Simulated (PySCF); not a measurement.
**C₂H₆AlF₃S: density, localisation and related maps**

```json
{"atom": "F", "x (Å)": "-1.3393", "y (Å)": "-1.2000", "z (Å)": "0.1447"}
{"atom": "Al", "x (Å)": "0.1684", "y (Å)": "-0.5274", "z (Å)": "-0.1524"}
{"atom": "F", "x (Å)": "0.3488", "y (Å)": "0.2101", "z (Å)": "-1.6580"}
{"atom": "F", "x (Å)": "1.0248", "y (Å)": "0.1794", "z (Å)": "1.1053"}
{"atom": "C", "x (Å)": "2.9653", "y (Å)": "-1.6612", "z (Å)": "-1.1965"}
{"atom": "S", "x (Å)": "1.4720", "y (Å)": "-2.4773", "z (Å)": "-0.5825"}
{"atom": "C", "x (Å)": "0.6766", "y (Å)": "-2.9737", "z (Å)": "-2.1297"}
{"atom": "H", "x (Å)": "3.4610", "y (Å)": "-1.2102", "z (Å)": "-0.3283"}
{"atom": "H", "x (Å)": "2.6946", "y (Å)": "-0.8776", "z (Å)": "-1.9160"}
{"atom": "H", "x (Å)": "3.6245", "y (Å)": "-2.4088", "z (Å)": "-1.6544"}
{"atom": "H", "x (Å)": "-0.3082", "y (Å)": "-3.3773", "z (Å)": "-1.8644"}
{"atom": "H", "x (Å)": "0.5542", "y (Å)": "-2.1009", "z (Å)": "-2.7838"}
{"atom": "H", "x (Å)": "1.2791", "y (Å)": "-3.7518", "z (Å)": "-2.6137"}
```

Geometry: PBE0-D3(BJ)/def2-SVPD.

Computed with wB97M-D3(BJ)/def2-SVPD, SCF density, gas phase (PySCF).

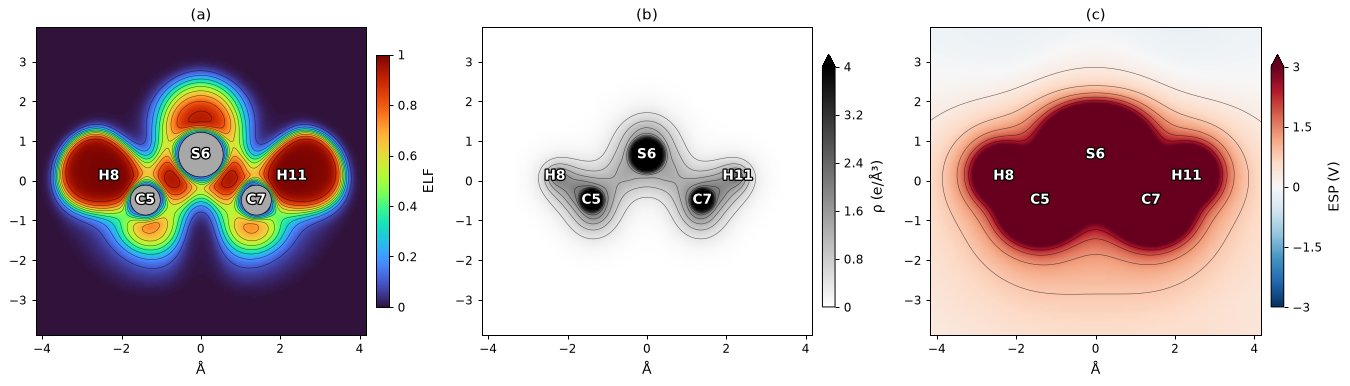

Figure 1. (a) electron localisation function; (b) electron density; (c) molecular electrostatic potential on the plane of atoms C5, S6 and C7. Grey discs cover the atomic cores in the ELF map.

Describe what can be read from this map.

Answer.
- The plane passes through C, S and H nuclei.
- C–S (1.81 Å): ρ is about 1.3 e/Å³ halfway; the ELF peaks at about 0.95 between the atoms: a shared electron pair.
- C–H (1.10 Å): ρ is about 1.9 e/Å³ halfway; the ELF climbs to about 1 towards the hydrogen, as it does in any bond to H: a covalent bond by its length.
- The ELF also peaks beside S6, away from the bonds: lone-pair regions.
- The potential has no marked negative region in this plane.

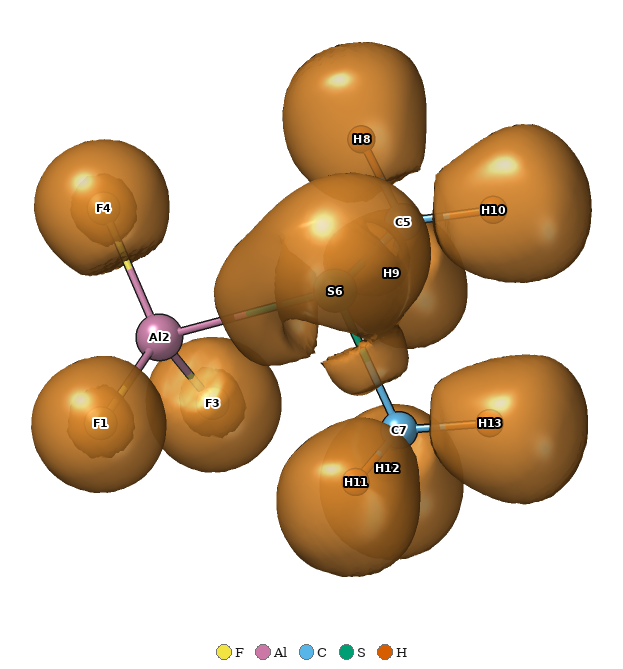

Figure 2. Isosurface of the electron localisation function at 0.75 (orange), seen at a tilt. Core shells and regions of very low density are left out.

Where are the electrons localised?

Answer. The surface consists of six regions around hydrogen nuclei, one region on S in which the atom's valence shell and bonds are merged and three regions wrapped around F (the valence shell of each).


Al–F (1.68 Å): the ELF peaks at about 0.85 in the valence shell of F, 0.6 Å from its nucleus, and is about 0.30 at the midpoint.

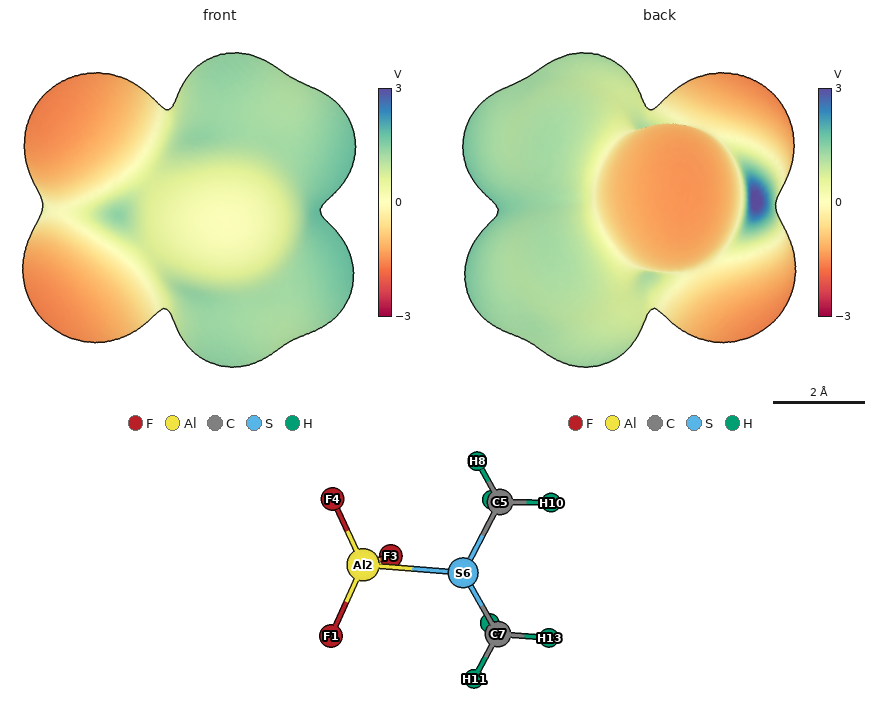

Figure 3. The electrostatic potential painted on the density surface at 0.002 e/bohr³, seen from the front and from behind; the colour scale runs from red (negative) to blue (positive). The bare structure is drawn below in the same view.

Describe the electrostatic potential map.

Answer. The most negative region (about −1.6 V) lies over F1 and F4, the most positive (about +2.6 V) over Al2.

What dipole moment does the calculation give?

Answer. Its dipole moment is 6.05 D.

Cost: the PySCF run behind this (13 atoms in its input) took 1.9 min of wall time on one thread of Arm Neoverse N1, with a peak memory of 0.84 GiB. The host was shared with other jobs, which can slow a run.
